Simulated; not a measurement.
# What GeF2 monolayer (1T) distorts into

Wanted: the energy along a soft mode of GeF2 monolayer (1T) and the structure at the end.

Main program and level: unnamed code; DFT PBEsol, scalar-relativistic, plane waves, PAW.

**1. The structure**

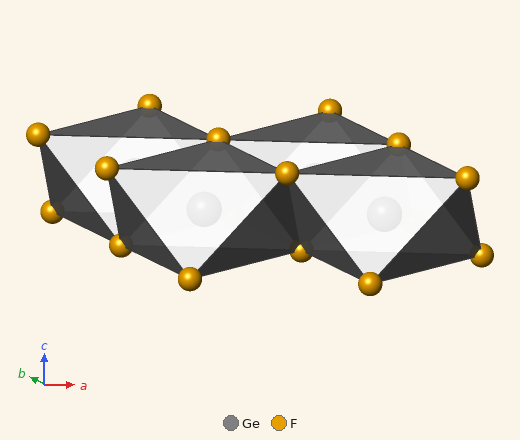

The starting structure, seen slightly off an axis (germanium grey, fluorine orange). Some periodic images of atoms are drawn too.

The cell holds 3 atoms: 1 Ge and 2 F. Cell: a = 3.537 Å, b = 3.537 Å, c = 27.600 Å, α = 90.0°, β = 90.0°, γ = 120.0°. Vacuum lies along c.

**2. Response at finite wavevector**

The cell comes from relaxations at this level that are not shown. Stability and thermal properties need the whole zone. Linear response on a 6×6×1 q mesh gives force constants as far as a supercell of that size would, and the tensors from the zone-centre run are typed in so that the long-range dipole term is interpolated apart.

The input, input.yaml:

```yaml
crystal:
  lattice:
    - [3.5372703465, 0.0, 0.0]
    - [-1.7686351732, 3.0633659801, 0.0]
    - [0.0, 0.0, 27.6]
  atoms:
    - { symbol: Ge, position: [0.0, 0.0, 0.3623188406] }
    - { symbol: F, position: [0.3333333333, 0.6666666667, 0.3974714677] }
    - { symbol: F, position: [0.6666666667, 0.3333333333, 0.3271662134] }
  periodic: [true, true, false]
kpoints:
  mp_grid: { grid: [12, 12, 1] }
hamiltonian:
  xc: pbesol
scf:
  occupations: { method: fixed }
output:
  eigenvalues: true
phonons:
  method: dfpt
  qmesh: [6, 6, 1]
  temperatures: { t_max: 1000, t_step: 50 }
  qpath:
    path:
      - [0.0, 0.0, 0.0]
      - [0.5, 0.0, 0.0]
      - [0.33333333, 0.33333333, 0.0]
      - [0.0, 0.0, 0.0]
    npoints: 10
  isolated: true
  non_analytic_term:
    high_frequency_dielectric_tensor: [[1.4271, 0.0, 0.0], [0.0, 1.4271, 0.0], [0.0, 0.0, 1.0936]]
    born_effective_charges:
      - { species: Ge, tensor: [[4.0513, 0.0, 0.0], [0.0, 4.0513, 0.0], [0.0, 0.0, 0.5909]] }
      - { species: F, tensor: [[-2.0256, 0.0, 0.0], [0.0, -2.0256, 0.0], [0.0, 0.0, -0.2955]] }
      - { species: F, tensor: [[-2.0256, 0.0, 0.0], [0.0, -2.0256, 0.0], [0.0, 0.0, -0.2955]] }
    source: "zone-centre run at this cell"
```

Run with:

```sh
$ dft run input.yaml --threads 8 --pin off --max-ram 14336MiB --backend cpu --events-out ev --progress --plain --runs-dir out
```

Numbers of over 12 decimals in the logs are rounded to 6 here.

The log of the run:

```text
Warning: phonons: the dynamical matrix that this run interpolates holds no multipole term above the dipole-dipole one, and a site of this crystal is no centre of inversion, so its interpolated transverse optical and acoustic branches and sound speeds can stay off near Gamma, and the density of states and the thermodynamics with them. What a run solves at a wave vector of phonons.qpoints, Gamma apart, where the deck admits one, is free of this, and under fd what a larger phonons.supercell samples
Warning: crystal.symmetry: narrowed to the stabiliser of the run's FFT grids — unitary ops 12 → 6. A phonons.method: dfpt run fills in the rows of the dynamical matrix that it does not solve by its symmetry operations, which is exact only for operations that map its FFT grids onto themselves: filled in by any other, the frequencies could depend on the order in which like atoms are typed, or, by more than the grids' own error, on where the crystal sits among the grids' points. Excluded: 6 operations. The run can therefore solve more perturbations, solve them on more k-points, or both, and cost more. [rest of the remark cut]
Engine: dft, x86_64-unknown-linux-gnu
Pseudopotentials: kind: paw
Pseudopotential: Ge, paw, valence charge 14, recommended cutoff 420 eV (normal), Ge.paw
Pseudopotential: F, paw, valence charge 7, recommended cutoff 420 eV (normal), F.paw
Functional definition: PBEsol
  exchange = pbesol_x
  correlation = pbesol_c
Crystal: 3 atoms, lattice volume = 299.072 Å³
Basis set: ecut = 420 eV, 5787 PW (Γ), exchange–correlation on 48×48×384 points (8 copies of the dense FFT grid, shifted against one another)
Bands: 18, of which v1, the nominal top of the filled ones, is band 14 counted from 1 (13 counted from 0)
Symmetry: 12 space group operations
k-points: 19 of 144 (irreducible under 6 space group operations, time reversal used)
Non-local potential: Ge, projectors of the file, l = 0: 2, l = 1: 2, l = 2: 3, l = 3: 1
Non-local potential: F, projectors of the file, l = 0: 2, l = 1: 2, l = 2: 1
PAW form: soft (Blöchl's): semilocal exchange-correlation on the pseudo side does not see the compensation charge
PAW frozen core: Ge, regenerated for the run's functional, and the local potential with it (the file was generated under x = pbe(κ = 0.804, μ = 0.219515), c = pbe(β = 0.066725))
PAW frozen core: F, regenerated for the run's functional, and the local potential with it (the file was generated under x = pbe(κ = 0.804, μ = 0.219515), c = pbe(β = 0.066725))
PAW one-centre angular grid: Ge, 590 points (default); XC on 64 Gauss nodes
PAW one-centre angular grid: F, 110 points (default); XC on 64 Gauss nodes
Initial density: superposition of atomic densities (neutral atoms: chi_scale 0, normalization atom), corrected by the library's trained network
Initial wavefunctions: pseudopotential atomic-orbital guess
Functional: x = pbesol(κ = 0.804, μ = 0.123457), c = pbesol(β = 0.046)
SCF iter   1: F=—  HF=-5854.238959 eV  |F-HF|=—  |Δ(HF+E_count)|=         —  Δρ=3.44e-3  dr2=2.74e-2  ethr=1.77e-3  ⟨swp⟩=5.3  Hψ=1566  notcnv=0  defer=37
preconditioner: auto → none  [insulator: Δε(μ)=2.478 eV  Ē_g=19.657 eV  n_scr=16 (ndim 8)  ℏωp=11.4 eV  f_vac=0.827  ε∞_Penn≈1.3]
SCF iter   2: F=—  HF=-5854.238444 eV  |F-HF|=—  |Δ(HF+E_count)|=   5.15e-4  Δρ=1.86e-3  dr2=9.07e-3  ethr=9.78e-5  ⟨swp⟩=3.6  Hψ=853  notcnv=0  defer=37
SCF iter   3: F=—  HF=-5854.237220 eV  |F-HF|=—  |Δ(HF+E_count)|=   1.22e-3  Δρ=6.91e-4  dr2=1.16e-3  ethr=3.24e-5  ⟨swp⟩=2.3  Hψ=541  notcnv=0  defer=37
SCF iter   4: F=—  HF=-5854.237937 eV  |F-HF|=—  |Δ(HF+E_count)|=   7.17e-4  Δρ=1.31e-4  dr2=5.22e-5  ethr=4.15e-6  ⟨swp⟩=3.4  Hψ=723  notcnv=0  defer=37
SCF iter   5: F=—  HF=-5854.237997 eV  |F-HF|=—  |Δ(HF+E_count)|=   6.01e-5  Δρ=3.02e-5  dr2=1.85e-6  ethr=1.87e-7  ⟨swp⟩=2.2  Hψ=625  notcnv=0  defer=37
SCF iter   6: F=—  HF=-5854.238061 eV  |F-HF|=—  |Δ(HF+E_count)|=   6.43e-5  Δρ=4.52e-6  dr2=3.86e-8  ethr=6.61e-9  ⟨swp⟩=2.5  Hψ=543  notcnv=0  defer=33
SCF iter   7: F=—  HF=-5854.238061 eV  |F-HF|=—  |Δ(HF+E_count)|=   1.92e-7  Δρ=1.21e-6  dr2=1.48e-9  ethr=1.38e-10  ⟨swp⟩=3.1  Hψ=676  notcnv=0  defer=33
SCF iter   8: F=—  HF=-5854.238061 eV  |F-HF|=—  |Δ(HF+E_count)|=   1.75e-9  Δρ=4.21e-7  dr2=1.51e-10  ethr=5.27e-12  ⟨swp⟩=2.3  Hψ=648  notcnv=0  defer=33
SCF iter   9: F=-5854.238061 eV  HF=-5854.238061 eV  |F-HF|=2.18e-11  |Δ(HF+E_count)|=  5.18e-11  Δρ=6.24e-8  dr2=2.88e-12  ethr=1.00e-12  ⟨swp⟩=16.7  Hψ=3064  notcnv=0
SCF 1 converged in 9 iterations: F = -5854.238061 eV  dr2 = 2.88e-12
  greatest PAW one-centre occupation: 0.999 electrons in one spin orbital (limit 2), on the Ge atom at site 0 (counted from 0), in its partial waves of l = 2
NSCF: frozen V_eff on 19 k-points
NSCF: frozen V_eff on 43 k-points
DFPT response loops at q = (0, 0, 0) (fractional): preconditioner auto → none (the input reference at scf.mixing.eps_inf says where Resta's filter doesn't serve); β = 0.50; Broyden in place of MSR1
NSCF: frozen V_eff on 156 k-points
DFPT response loops at q = (0, 0.166667, 0) (fractional): mixed as the last ones told, above
NSCF: frozen V_eff on 156 k-points
DFPT response loops at q = (0, 0.333333, 0) (fractional): mixed as the last ones told, above
NSCF: frozen V_eff on 86 k-points
DFPT response loops at q = (0, -0.5, 0) (fractional): mixed as the last ones told, above
NSCF: frozen V_eff on 288 k-points
DFPT response loops at q = (0.166667, 0.166667, 0) (fractional): mixed as the last ones told, above
NSCF: frozen V_eff on 288 k-points
DFPT response loops at q = (0.166667, 0.333333, 0) (fractional): mixed as the last ones told, above
NSCF: frozen V_eff on 156 k-points
DFPT response loops at q = (0.333333, 0.333333, 0) (fractional): mixed as the last ones told, above
SCF converged after 9 iterations
Free energy (F): -5854.238061 eV
Harris-Foulkes:  -5854.238061 eV  (|F-HF|=2.18e-11)
Internal energy: -5854.238061 eV  (E = F + TS)
E sigma→0 (E₀):  -5854.238061 eV
Fermi energy:    -6.676055 eV
--- Per-component energies (eV) ---
  E_band       = -568.042188
  E_kinetic    = 518.486172
  E_local      = -42545.469959  (includes V_loc(G=0)·N_el)
  E_nonlocal   = 559.725251
  E_hartree    = 20795.873862
  E_xc         = -230.910160
  E_vxc        = -265.368594  (∫ρ·V_xc dr)
  E_paw        = -2356.644803  (= ΣΔE_a)
  E_vpaw       = -427.167243  (= ΣTr[D̂ρ^β])
  E_aug_tail   = 0.004525  (compensation charges beyond the density's cutoff)
  E_ewald      = 17403.694229
  E_core_change = 1.002821  (= ΣΔE_core)
  E_smearing   = -0.000000  (= −TS)
  E_closure    = 0.000000  (closes the sum)
  Σ components = -5854.238061   (vs F -5854.238061, Δ=0.00e0)
--- Band table (eV; the first three rows and the last of 19) ---
  k-point 0: bands = [... 10 lower, -10.3534, -10.3534, -9.7119, -8.7788, -4.1549, -0.3043, -0.2808, -0.2808]
  k-point 1: bands = [... 10 lower, -10.2992, -10.2387, -9.6685, -8.5947, -4.0179, -0.6432 (-0.6433°), -0.2220, -0.0768]
  k-point 2: bands = [... 10 lower, -10.2963, -10.1325, -9.6111, -8.1727, -3.6583, -1.1321 (-1.1321°), -0.0658, 0.2458]
  k-point 18: bands = [... 10 lower, -10.8014, -9.6934, -9.6934, -6.6761, -1.6019, -0.9976, -0.9976, 3.7221]
  ° read free of the cell's end (the report's vacuum.weakly_bound_levels)
--- Phonons (Γ-DFPT): 6 representative perturbations + reference (Σ response iterations 23) ---
  ASR residual: 2.206e-5 → 0.000e0 eV/Å²; symmetrization residual: 4.300e-6 eV/Å²
  The last average, over the group as it would stand without the narrowing to the FFT grids, took up to 5.691e-6 eV/Å² of the zone centre's force constants
  ASR residual per site (eV/Å²): 1.53e-5 1.27e-5 2.21e-5
  Γ frequencies (cm⁻¹): -163.60 -163.60 0.00 0.00 0.00 222.10 222.10 261.11 291.50
--- Phonons (arbitrary-q DFPT): 7 irreducible q on the 6×6×1 mesh ---
  q = [0.0000, 0.0000, 0.0000] (star 1, of the zone-centre solve; hermiticity 1.10e-6, symmetrization 2.00e-10, taken by the last average 7.30e-7): -163.60 -163.60 -0.00 -0.00 0.00 222.10 222.10 261.11 291.50
  q = [0.0000, 0.1667, 0.0000] (star 6, 9 solved perturbations on 78 of 144 k-point pairs; hermiticity 5.28e-7, symmetrization 4.57e-9, taken by the last average 3.89e-7): -172.09 -16.46 45.75 78.78 176.99 208.30 248.58 264.66 341.12
  q = [0.0000, 0.3333, 0.0000] (star 6, 9 solved perturbations on 78 of 144 k-point pairs; hermiticity 2.76e-7, symmetrization 9.91e-9, taken by the last average 4.66e-7): -193.42 -133.89 65.27 84.85 136.20 181.02 225.87 261.71 349.94
  q = [0.0000, -0.5000, 0.0000] (star 3, 9 solved perturbations on 43 of 144 k-point pairs; hermiticity 1.81e-5, symmetrization 4.98e-6, taken by the last average 5.07e-7): -207.37 -205.65 58.06 103.73 153.27 165.82 204.55 279.76 339.44
  q = [0.1667, 0.1667, 0.0000] (star 6, 6 solved perturbations in 666 linear systems a pass and spin channel, the states on 144 of 144 k-point pairs; hermiticity 5.52e-7, symmetrization 1.52e-10, taken by the last average 5.12e-7): -189.77 -52.22 76.00 119.03 123.40 166.01 240.23 252.33 350.36
  q = [0.1667, 0.3333, 0.0000] (star 12, 9 solved perturbations on 144 of 144 k-point pairs: no pair is spared here; hermiticity 3.37e-7, symmetrization 0.00e0, taken by the last average 5.88e-7): -204.34 -151.31 60.33 119.87 134.49 148.63 214.09 261.15 341.15
  q = [0.3333, 0.3333, 0.0000] (star 2, 6 solved perturbations in 327 linear systems a pass and spin channel, the states on 78 of 144 k-point pairs; hermiticity 2.42e-6, symmetrization 7.38e-7, taken by the last average 6.02e-7): -193.73 -94.51 -94.51 66.60 151.58 151.58 229.88 229.88 337.95
  sum rule: each row above includes the acoustic sum rule's correction from the zone centre's row sums; it moved no ω² by more than (0.56 cm⁻¹)²
  mesh force constants: q→R imaginary residual 2.40e-16; ASR residual 2.206e-5 → 0.000e0 eV/Å²; symmetrization residual 4.441e-15 eV/Å²
  interpolated dispersion: 31 rows × 9 modes
  density of states and harmonic sums: on the 24×24×1 q-mesh, interpolated from the force constants of a 6×6×1 supercell (with the dipole–dipole term of supplied tensors)
  largest difference from the sums on the solved wave vectors: F 2.85e-2 eV, S 3.80e-5 and C_V 9.41e-6 eV/K
  zero-point energy: 0.080575 eV/cell   skipped modes (ω ≤ 0): 127, of them read as no rigid motion or as one in doubt: 124 (2.024e0 modes/cell left out, lowest -207.37 cm⁻¹)   left out of the sums: 2.26e-1 of the cell's modes: C_V's classical limit lies that fraction below 3 k_B per atom; for a crystal, a wire or a layer, F and S can be off by more, and a phonons.interpolated_qmesh denser along its periods is the remedy for the sampling
```

It took 2.3 min on 8 threads of Intel Xeon 6975P-C (Granite Rapids), shared host; peak memory 2.2 GiB.

In the SCF lines HF is the Harris–Foulkes energy and dr2 the Hartree energy of the density residual, in eV; the loop may stop once dr2 is under the threshold and the program's other checks hold. Hψ counts applications of the Hamiltonian.

This step gave:

| Item | Value |
| --- | --- |
| gap on the k-mesh | 2.521 eV |
| sum-rule residual before enforcement | 2.21e-5 eV/Å² |
| lowest frequency on the path | -207.4 cm⁻¹ |
| point group | -3m |
| highest frequency on the path or at a solved wavevector | 355.5 cm⁻¹ |
| area per atom | 3.612 Å² |
| highest optical mode at the zone centre (no LO-TO term) | 291.5 cm⁻¹ |
| lowest optical zone-centre mode | -163.6 cm⁻¹ |
| lowest mode on the q mesh (acoustic modes at Γ apart) | -207.4 cm⁻¹ |

Frequencies (cm⁻¹) solved at each irreducible wavevector; negative means imaginary. Frequencies by wavevector, by row:

| q in reciprocal lattice units | star | mode 1 | mode 2 | mode 3 | mode 4 | mode 5 | mode 6 | mode 7 | mode 8 | mode 9 |
| --- | --- | --- | --- | --- | --- | --- | --- | --- | --- | --- |
| 0 0 0 | 1 | -163.6 | -163.6 | 0 | 0 | 0 | 222.1 | 222.1 | 261.1 | 291.5 |
| 0 0.1667 0 | 6 | -172.1 | -16.5 | 45.8 | 78.8 | 177 | 208.3 | 248.6 | 264.7 | 341.1 |
| 0 0.3333 0 | 6 | -193.4 | -133.9 | 65.3 | 84.8 | 136.2 | 181 | 225.9 | 261.7 | 349.9 |
| 0 -0.5 0 | 3 | -207.4 | -205.7 | 58.1 | 103.7 | 153.3 | 165.8 | 204.6 | 279.8 | 339.4 |
| 0.1667 0.1667 0 | 6 | -189.8 | -52.2 | 76 | 119 | 123.4 | 166 | 240.2 | 252.3 | 350.4 |
| 0.1667 0.3333 0 | 12 | -204.3 | -151.3 | 60.3 | 119.9 | 134.5 | 148.6 | 214.1 | 261.1 | 341.1 |
| 0.3333 0.3333 0 | 2 | -193.7 | -94.5 | -94.5 | 66.6 | 151.6 | 151.6 | 229.9 | 229.9 | 337.9 |

Interpolated from a 6×6×1 q mesh, with the LO-TO term (at Γ the limit along the path; where Γ stands inside the path, tables give the limit on arrival). Phonon branches along the path, in cm⁻¹:

| point | branch 1 | branch 2 | branch 3 | branch 4 | branch 5 | branch 6 | branch 7 | branch 8 | branch 9 |
| --- | --- | --- | --- | --- | --- | --- | --- | --- | --- |
| Γ | -164 | -164 | 0 | 0 | 0 | 222 | 222 | 261 | 292 |
| M | -207 | -206 | 58 | 104 | 153 | 166 | 204 | 280 | 339 |
| K | -194 | -94 | -94 | 67 | 152 | 152 | 230 | 230 | 338 |
| Γ | -164 | -164 | 0 | 0 | 0 | 222 | 222 | 261 | 292 |

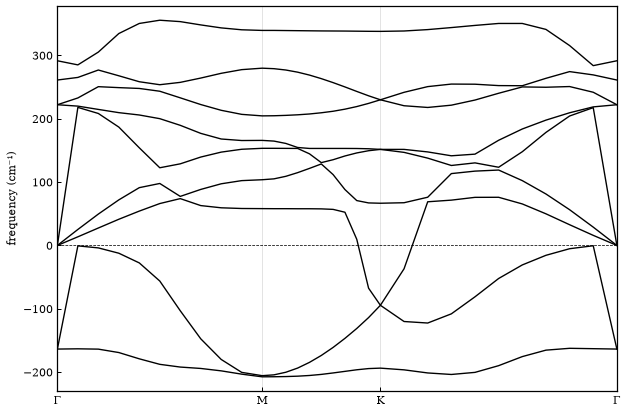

Phonon branches along the path.

Symmetry leaves 7 wavevectors to solve. The lowest mode among them, the acoustic zeros apart, lies at q = (0, -0.5, 0) and is imaginary, 207.4i cm⁻¹, so the energy falls along it.

**3. The mode frozen in, largest atomic shift 0 Å**

The mode followed lies at q = (0, -0.5, 0) with frequency 205.6i cm⁻¹, one of the unstable modes though not the softest. At small amplitude the distorted cell has space group no. 13 by a symmetry search on the positions. The undistorted cell that holds it gives the zero of energy on the same k mesh.

System of this step: GeF2 monolayer (1T). The cell holds 6 atoms: 2 Ge and 4 F. Its edges and angles: a = 3.537 Å, b = 6.127 Å, c = 27.600 Å, α = 90.0°, β = 90.0°, γ = 90.0°. It derives from GeF2. Vacuum lies along c.

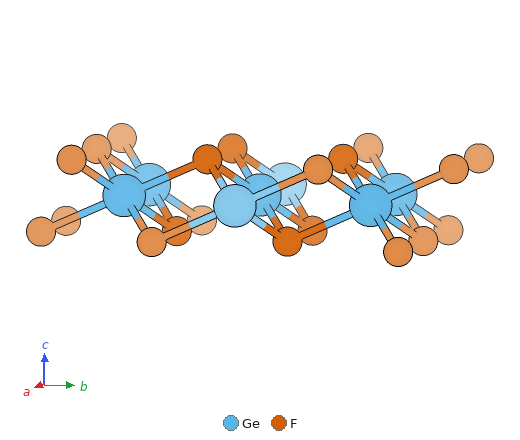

The cell of this step (germanium blue, fluorine orange). Some periodic images of atoms are drawn too.

The input, input.yaml:

```yaml
crystal:
  lattice:
    - [3.5372703465, 0.0, 0.0]
    - [0.0, 6.1267319602, 0.0]
    - [0.0, 0.0, 27.6]
  atoms:
    - { symbol: Ge, position: [0.0, 0.0, 0.3623188406] }
    - { symbol: Ge, position: [0.5, 0.5, 0.3623188406] }
    - { symbol: F, position: [0.0, 0.3333333333, 0.3974714677] }
    - { symbol: F, position: [0.5, 0.8333333333, 0.3974714677] }
    - { symbol: F, position: [0.5, 0.1666666667, 0.3271662134] }
    - { symbol: F, position: [1.0, 0.6666666667, 0.3271662134] }
  periodic: [true, true, false]
kpoints:
  mp_grid: { grid: [6, 4, 1] }
hamiltonian:
  xc: pbesol
scf:
  occupations: { method: gaussian, width: 0.02 }
output:
  forces: true
  stress: true
  eigenvalues: true
```

The log of the run:

```text
[...]
Crystal: 6 atoms, lattice volume = 598.145 Å³
Basis set: ecut = 420 eV, 11655 PW (Γ), exchange–correlation on 48×90×384 points (8 copies of the dense FFT grid, shifted against one another)
Bands: 34, of which v1, the nominal top of the filled ones, is band 28 counted from 1 (27 counted from 0)
Symmetry: 8 space group operations
[...]
k-points: 12 of 24
[...]
k-point 1: bands = [... 24 lower, -9.6779, -9.6355, -8.3997, -7.1883, -3.8588, -2.9240, -1.4073 (-1.4072°), -0.8859 (-0.8859°), ... 2 higher]
  k-point 2: bands = [... 24 lower, -9.6033, -9.6033, -7.7078, -7.7078, -3.2317, -3.2317, -1.4955, -1.4955, ... 2 higher]
  k-point 11: bands = [... 24 lower, -9.7480, -9.7480, -7.0138, -7.0138, -2.9019, -2.9019, -1.1658, -1.1658, ... 2 higher]
  ° read free of the cell's end (the report's vacuum.weakly_bound_levels)
[key lines of the parts left out:]
SCF converged after 7 iterations
Free energy (F): -11708.476042 eV
Fermi energy:    -5.415431 eV
P = ½ c Tr σ = 0.0004 N/m
```

It took 1.3 s on 8 threads; peak memory 1.4 GiB.

This step gave:

- energy from the undistorted cell: 0 meV/atom

**4. The mode frozen in, largest atomic shift 0.32 Å**

The atoms are moved along the unstable eigenvector, the largest shift by 0.32 Å, with the cell fixed.

The input, input.yaml:

```yaml
crystal:
  lattice:
    - [3.5372703465, 0.0, 0.0]
    - [0.0, 6.1267319602, 0.0]
    - [0.0, 0.0, 27.6]
  atoms:
    - { symbol: Ge, position: [0.0450673887, 0.0, 0.3623188406] }
    - { symbol: Ge, position: [0.4549326113, 0.5, 0.3623188406] }
    - { symbol: F, position: [0.0904652369, 0.3333333333, 0.3974714677] }
    - { symbol: F, position: [0.4095347631, 0.8333333333, 0.3974714677] }
    - { symbol: F, position: [0.4095347631, 0.1666666667, 0.3271662134] }
    - { symbol: F, position: [1.0904652369, 0.6666666667, 0.3271662134] }
  periodic: [true, true, false]
kpoints:
  mp_grid: { grid: [6, 4, 1] }
hamiltonian:
  xc: pbesol
scf:
  occupations: { method: gaussian, width: 0.02 }
output:
  forces: true
  stress: true
  eigenvalues: true
  write_density: true
  write_potential: true
  elf: true
  volumetric_format: npy
```

The log of the run:

```text
[...]
Crystal: 6 atoms, lattice volume = 598.145 Å³
Basis set: ecut = 420 eV, 11655 PW (Γ), exchange–correlation on 48×90×384 points (8 copies of the dense FFT grid, shifted against one another)
Bands: 34, of which v1, the nominal top of the filled ones, is band 28 counted from 1 (27 counted from 0)
Symmetry: 4 space group operations
[...]
k-points: 12 of 24
[...]
k-point 1: bands = [... 24 lower, -9.7815, -9.7337, -8.4562, -7.0465, -3.2999, -1.8647, -1.2279 (-1.2279°), -0.3750 (-0.3753°), ... 2 higher]
  k-point 2: bands = [... 24 lower, -9.7544, -9.7544, -7.6991, -7.6991, -2.4661, -2.4661, -0.9888, -0.9888, ... 2 higher]
  k-point 11: bands = [... 24 lower, -9.7144, -9.7144, -6.7915, -6.7915, -2.3721, -2.3721, -0.5437, -0.5437, ... 2 higher]
  ° read free of the cell's end (the report's vacuum.weakly_bound_levels)
[key lines of the parts left out:]
SCF converged after 6 iterations
Free energy (F): -11708.865347 eV
Fermi energy:    -4.960038 eV
P = ½ c Tr σ = 2.6377 N/m
```

Run time: 1.8 s. Hardware: 8 threads; peak memory 1.4 GiB.

A gap read on the k-mesh alone can miss the band edges.

Numbers from this step:

| Quantity | Value |
| --- | --- |
| gap on the k-mesh | 2.644 eV |
| energy from the undistorted cell | -64.88 meV/atom |

The energy, extrapolated to zero smearing, is -64.88 meV/atom against the undistorted cell.

[end of part 1 of 3]

[Logs are printed without paths, hosts, clocks, repeated set-up lines and the standing remarks that a program may print on its own settings, such as how far it seeks lower states.]

[Hosts, paths, dates, database ids (printed as entryN), source tags and the programs' standing remarks are cut or masked in the printed files.]
